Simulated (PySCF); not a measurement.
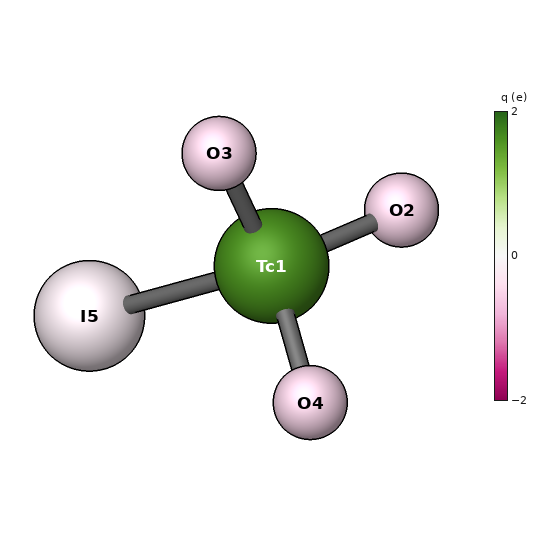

Atoms are coloured by their atomic polar tensor charges. The species is neutral and a spin singlet. The computed structure is the end point of a PBE/def2-SVP with core potentials optimisation. Method: RKS-based PBE, Tc def2-SVP with ECP28, O def2-SVP, I def2-SVP with ECP28; scalar-relativistic core potentials; density fitting (PySCF 2.14.0).

Give the atomic polar tensor charges atom by atom.

```
atom  value (e)
 Tc1       1.61
  O2      −0.47
  O3      −0.47
  O4      −0.47
  I5      −0.19
```

The search tried a few shapes and spins; others may lie lower.

Timing: the PySCF run behind this (5 atoms in its input) needed 28 s of wall time on 4 threads (processor not recorded).
